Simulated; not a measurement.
# What GaN (model cell, started as NiAs type) distorts into, part 3 of 3

Aim: this structure of GaN (model cell, started as NiAs type) is to be tested for unstable modes, and one is followed downhill.

DFT PBEsol, scalar-relativistic, plane waves, PAW; PAW set soft_1.

So far. Step 5 (Energy along the mode, all amplitudes (two of the runs …): The lowest of the steps tried is at 0.08 Å, 0.049 meV/atom below the parent; the bottom of the well need not coincide with a step. Step 7 (The new phase in its own primitive cell): The forces vanish by symmetry and the pressure is 0.000 GPa, within the tolerances set. The cell now holds 11.38 Å³/atom. The relaxed cell has a = 4.498 Å (conventional setting).

The structure was built from a prototype and need not be the compound's stable phase.

## (8) Modes of the new phase, k-mesh 12×12×12

A relaxed structure may still be a saddle point, so its zone-centre modes are computed. The response to a homogeneous field gives the Born charges and the dielectric tensor, and its change with displacement the Raman tensors.

The input, input.yaml:

```yaml
crystal:
  lattice:
    - [0.0, 2.2491503581, 2.2491503581]
    - [2.2491503581, 0.0, 2.2491503581]
    - [2.2491503581, 2.2491503581, 0.0]
  atoms:
    - { symbol: Ga, position: [0.5, 0.5, 0.5] }
    - { symbol: "N", position: [0.75, 0.75, 0.75] }
kpoints:
  mp_grid: { grid: [12, 12, 12] }
hamiltonian:
  xc: pbesol
  pseudopotentials: { kind: paw, paw: { folder: soft_1 }, xc_functional: pbe }
scf:
  occupations: { method: fixed }
output:
  eigenvalues: true
phonons:
  method: dfpt
  dielectric: true
  rigid_motions: translations
  raman: true
```

Command:

```
dft run input.yaml --threads 4 --pin off --max-ram 10240MiB --backend cpu --events-out ev --progress --plain --runs-dir out
```

Numbers of over 12 decimals in the logs are rounded to 6 here.

The program printed:

```text
[...]
Crystal: 2 atoms, lattice volume = 22.755 Å³
Basis set: ecut = 420 eV, 459 PW (Γ), exchange–correlation on 48×48×48 points (8 copies of the dense FFT grid, shifted against one another)
Bands: 13, of which v1, the nominal top of the filled ones, is band 9 counted from 1 (8 counted from 0)
Symmetry: 24 space group operations
k-points: 280 of 1728 (irreducible under 4 space group operations, time reversal used)
[...]
SCF iter   1: F=—  HF=-4123.408772 eV  |F-HF|=—  |Δ(HF+E_count)|=         —  Δρ=1.04e-1  dr2=2.08e0  ethr=3.10e-3  ⟨swp⟩=4.0  Hψ=16063  notcnv=0  defer=422
[...]
SCF iter   9: F=-4122.838341 eV  HF=-4122.838341 eV  |F-HF|=0.00e0  |Δ(HF+E_count)|=  1.82e-12  Δρ=2.20e-8  dr2=6.57e-14  ethr=1.00e-12  ⟨swp⟩=4.0  Hψ=17576  notcnv=0
SCF 1 converged in 9 iterations: F = -4122.838341 eV  dr2 = 6.57e-14
[...]
NSCF: frozen V_eff on 1 k-points
DFPT response loops at Γ: preconditioner auto → none (the input reference at scf.mixing.eps_inf says where Resta's filter doesn't serve); β = 0.50; Broyden in place of MSR1
── the response to a field inside a basis, on 12×12×12 k-points: an SCF that follows is theirs, and a resumed run solves both again ──
Bands: 10, of which v1, the nominal top of the filled ones, is band 9 counted from 1 (8 counted from 0)
k-points: 182
[...]
Eigensolver: Dense (182 Hₖ)
SCF iter   1: F=—  HF=-4122.839515 eV  |F-HF|=—  |Δ(HF+E_count)|=         —  Δρ=4.02e-4  dr2=9.02e-6  ethr=1.00e-1
[...]
SCF iter   6: F=-4122.839516 eV  HF=-4122.839516 eV  |F-HF|=4.55e-12  |Δ(HF+E_count)|=  4.17e-10  Δρ=3.87e-7  dr2=1.12e-11  ethr=1.39e-11
SCF 1 converged in 6 iterations: F = -4122.839516 eV  dr2 = 1.12e-11
[...]
WARN: field response: ε∞ stands inside a basis, on 12×12×12 points; the force constants stand on the 12×12×12 k-mesh, whose period is 13.50 times the interband length at k = (0.0000, 0.0000, 0.0000), direct gap 1.704 eV, under 14: take them and everything formed from them as unconverged, and compare with a denser kpoints.mp_grid
SCF converged after 9 iterations
Free energy (F): -4122.838341 eV
[...]
Internal energy: -4122.838341 eV  (E = F + TS)
E sigma→0 (E₀):  -4122.838341 eV
Fermi energy:    9.585667 eV
[...]
--- Band table (eV; the first three rows and the last of 280) ---
  k-point 0: bands = [... 5 lower, -3.5714, 9.5857, 9.5857, 9.5857, 11.2897, 19.8306, 19.8306, 19.8306]
  k-point 1: bands = [... 5 lower, -3.5725, 8.7472, 9.5093, 9.5093, 11.9552, 19.4591, 19.9505, 19.9505]
  k-point 2: bands = [... 5 lower, -3.5730, 7.2801, 9.3092, 9.3092, 12.8985, 18.7737, 20.1915, 20.1915]
  k-point 279: bands = [... 5 lower, -1.5555, 3.8221, 5.8170, 5.8643, 15.7111, 17.9960, 19.8006, 20.5429]
--- Phonons (Γ-DFPT): 2 representative perturbations + reference, on 280 of 1728 k-points (Σ response iterations 6) ---
  k mesh reduced under 4 symmetry operations, with k and −k counted as one. Each operation leaves every solved perturbation unchanged. A smaller set is not considered because the run solves the response to a homogeneous field
  ASR residual: 1.101e-6 → 0.000e0 eV/Å²; symmetrization residual: 5.764e-7 eV/Å²
  ASR residual per site (eV/Å²): 1.10e-6 1.07e-6
  Γ frequencies (cm⁻¹): 0.00 0.00 0.00 536.05 536.05 536.05
  ε∞ (high-frequency dielectric tensor):
        6.003672     0.000000     0.000000
        0.000000     6.003672     0.000000
        0.000000     0.000000     6.003672
  ε⁰ (static dielectric tensor: ions relaxed, cell fixed):
       10.562660     0.000000     0.000000
        0.000000    10.562660    -0.000000
        0.000000    -0.000000    10.562660
  ε⁰ − ε∞ (ionic part):
        4.558988    -0.000000     0.000000
       -0.000000     4.558988    -0.000000
        0.000000    -0.000000     4.558988
  softest optical mode at Γ: 536.05 cm⁻¹; the repairs (sum rule, projections) moved no ω² at Γ by more than (0.30 cm⁻¹)²
  Born effective charges Z* (e; rows j = field, columns β = displacement):
    site 0:
         2.65822    0.00000    0.00000
        -0.00000    2.65822    0.00000
         0.00000    0.00000    2.65822
    site 1:
        -2.65822   -0.00000   -0.00000
         0.00000   -2.65822   -0.00000
        -0.00000   -0.00000   -2.65822
  Z* charge neutrality: 2.904e-4 e pre-enforcement
  solved inside a basis spanned on kpoints, on 12×12×12 k-points transformed towards the longest dipole: ε∞ is read to err by 1.7e-2, Z* by 1.4e-2 e (field_mesh: kpoints solves on kpoints); Z* is corrected for what the basis lacks
  Raman tensors (in the event stream and the table raman_tensors.tsv): an entry may err by 3.8e-3 Å², one of the second-order susceptibility by 1.3e-2 pm/V (basis, points and sum rule); their sum over the sites missed zero by 2.864e-5 Å² ahead of its enforcement
  optical modes at Γ without the LO–TO term, one row a degenerate level:
      ω (cm⁻¹)  modes    IR ((D/Å)²/amu)  static Raman (Å⁴/amu)  depolarisation
        536.05      3            41.9302                42.0944           0.750
  optical modes at Γ + LO–TO along q̂ = [1.0000, 0.0000, 0.0000]:
      ω (cm⁻¹)  modes    IR ((D/Å)²/amu)  static Raman (Å⁴/amu)  depolarisation
        536.05      2            27.9535                28.0629           0.750
        711.02      1            13.9767                28.7016           0.750
  optical modes at Γ + LO–TO along q̂ = [0.0000, 1.0000, 0.0000]:
      ω (cm⁻¹)  modes    IR ((D/Å)²/amu)  static Raman (Å⁴/amu)  depolarisation
        536.05      2            27.9535                28.0629           0.750
        711.02      1            13.9767                28.7016           0.750
  optical modes at Γ + LO–TO along q̂ = [0.0000, 0.0000, 1.0000]:
      ω (cm⁻¹)  modes    IR ((D/Å)²/amu)  static Raman (Å⁴/amu)  depolarisation
        536.05      2            27.9535                28.0629           0.750
        711.02      1            13.9767                28.7016           0.750
```

Wall time 60 s (4 threads of AMD EPYC 7R13 (Zen 3), shared host); peak memory 1.1 GiB; 3.8 min of CPU time.

Numbers from this step:

| Quantity | Value |
| --- | --- |
| sum-rule residual before enforcement | 1.10e-6 eV/Å² |
| miss of the charge sum rule | 2.90e-4 e |
| estimated error of the dielectric tensor | 0.01653 |
| estimated error of the Born charges | 0.01381 e |
| point group | -43m |
| highest optical mode at the zone centre (no LO-TO term) | 536.0 cm⁻¹ |
| lowest optical zone-centre mode | 536.0 cm⁻¹ |
| mean high-frequency dielectric constant | 6.004 |
| largest Born charge (third of the trace) | 2.658 e |
| mean static dielectric constant | 10.56 |
| top of the zone-centre spectrum with the field | 711.0 cm⁻¹ |

Without the LO-TO term. Patterns of degenerate modes are one choice out of their space. The modes at Γ (shares of kinetic energy by element, %):

```csv
mode,frequency (cm⁻¹),symmetry,Ga %,N %
1,0.0,acoustic,83,17
2,0.0,acoustic,83,17
3,0.0,acoustic,83,17
4,536.0,T2,17,83
5,536.0,T2,17,83
6,536.0,T2,17,83
```

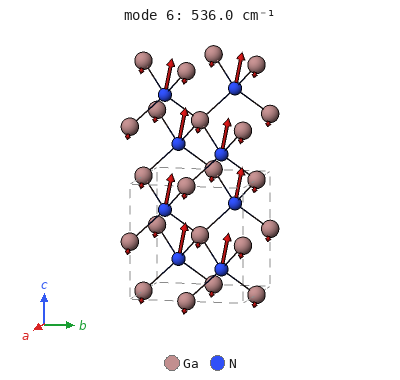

Displacement patterns of mode 6 at Γ; arrows are exaggerated. 1×1×2 conventional cells are drawn. Some periodic images of atoms are drawn too.

Optical modes at the zone centre, without and with the macroscopic field of the longitudinal modes; each column is sorted by frequency, so a row need not hold one and the same mode. Modes with and without the field, by row:

```csv
rank among optical modes,no field (cm⁻¹),"q along (1, 0, 0) (cm⁻¹)"
1,536,536
2,536,536
3,536,711
```

Born charge (rows field, columns displacement) (e), principal values of the symmetric part by kind of site:

```csv
atom,atoms with these values,low,middle,high,mean
Ga1,1,2.66,2.66,2.66,2.66
N2,1,-2.66,-2.66,-2.66,-2.66
```

In full for N2:

```
-2.66  0.00  0.00
 0.00 -2.66  0.00
 0.00  0.00 -2.66
```

High-frequency dielectric tensor:

```
6.00 0.00 0.00
0.00 6.00 0.00
0.00 0.00 6.00
```

Static dielectric tensor (ions relaxed, fixed cell):

```
10.56  0.00  0.00
 0.00 10.56  0.00
 0.00  0.00 10.56
```

Transverse modes. Infrared lines, with heights relative to the strongest:

```csv
position (cm⁻¹),label,relative intensity
536,T2,100
```

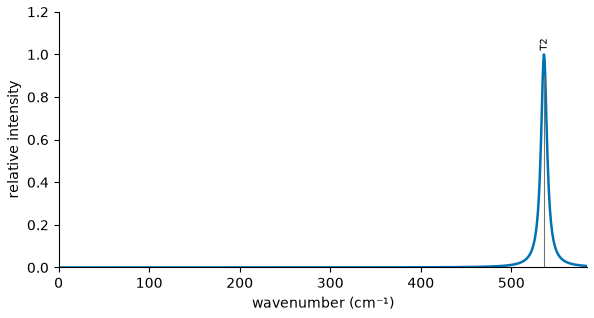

The infrared spectrum, broadened with Lorentzians of width 8 cm⁻¹; bars mark the lines.

Activity x (w_L - w)^4 (n + 1)/w, 532 nm, 300 K; the tensors are static ones, while 532 nm light lies above the computed direct gap, where resonance would change the heights; modes without the macroscopic field alone. Lines of the Raman spectrum (strongest = 100):

```csv
position (cm⁻¹),label,relative intensity
536,T2,100
```

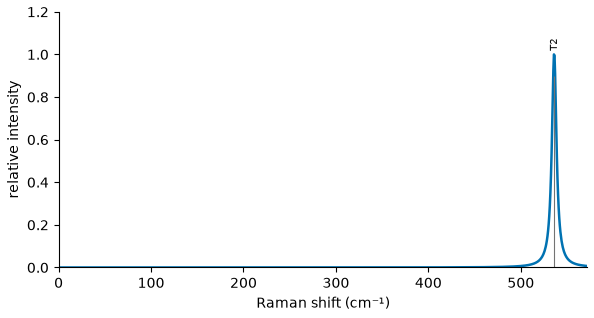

The Raman spectrum, broadened with Lorentzians of width 6 cm⁻¹; bars mark the lines.

Before it was imposed, the acoustic sum rule was missed by 1.1e-6 eV/Å² and the charge sum rule by 2.9e-4 e. Small misses are needed for a sound result but don't prove that mesh and cutoff are converged. The lowest optical mode is real, 536 cm⁻¹.

The log warns of the k mesh: “the force constants stand on the 12×12×12 k-mesh, whose period is 13.50 times the interband length at k = (0.0000, 0.0000, 0.0000), direct gap 1.704 eV, under 14: take them and everything formed from them as unconverged”.

## (9) The phases reached

The phases reached along the modes that were followed are set side by side.

Energies are those of the first relaxation, on the mesh of the frozen mode; space group, volume and gap are those of the last relaxation. Phases, by row:

```csv
mode frozen in,space group,energy from parent (meV/atom),volume (Å³/atom),gap on mesh (eV),lowest zone-centre optical mode (cm⁻¹),largest shift (Å)
parent,P6_3/mmc,0,9.621,1.211,–,–
"q = (0, 0, 0), 20i cm⁻¹",F-43m,-560.3,11.38,1.704,536,1.125
"q = (0, 0, 0), 20i cm⁻¹",Cmc2_1,-151.1,10.23,1.027,108.4,0.601
"q = (0, 0, 0), 20i cm⁻¹",F-43m,-560.3,11.38,1.704,536,1.125
```

## (10) Results

```
unstable mode of the parent                                                      : q = (0, 0, 0), 20i cm⁻¹
depth at the lowest point sampled                                                : 0.049 meV/atom
largest atomic shift at that point                                               : 0.08 Å
space group reached (within 0.01 Å)                                              : F-43m
energy gained over the parent (first relaxation, on the mesh of the frozen mode) : 560 meV/atom
volume per atom, phase reached                                                   : 11.4 Å³
gap on the k-mesh, phase reached                                                 : 1.70 eV
lowest optical zone-centre mode, phase reached                                   : 536 cm⁻¹
highest optical mode at the zone centre (no LO-TO term), phase reached           : 536 cm⁻¹
```

What this shows: Along this mode the structure falls into F-43m, 560 meV/atom below the parent. At the parent's cell the well is 0.049 meV/atom deep on the steps tried, with its lowest point at a shift of 0.08 Å. Relaxing atoms and cell changes the gain by +560.25 meV/atom against the lowest step (energies at zero smearing). Most of the total comes from this relaxation. The new phase has no imaginary mode at the zone centre of its cell; other wavevectors were not checked. How so shallow a well moves with the k mesh was not tested. Of the 3 patterns followed to their end from this parent, this one reaches the lowest energy. Each path keeps the symmetry of its pattern, so a lower phase may lie along a pattern not tried. With the field response the log warns that the k mesh is coarse for the force constants too, so the frequencies may not be converged. The q mesh stands for a supercell only 8.9 Å across, so branches between the solved wavevectors are rough. The program warns that the interpolation holds no quadrupole term, so branches close to Γ can be off in this crystal. The PAW files were made for PBE and serve the other functionals too. The starting cell was built on a prototype and not taken from a measurement, so the phase need not exist.

[Logs are printed without paths, hosts, clocks, repeated set-up lines and the standing remarks that a program may print on its own settings, such as how far it seeks lower states.]

[Hosts, paths, dates, database ids (printed as entryN), source tags and the programs' standing remarks are cut or masked in the printed files.]
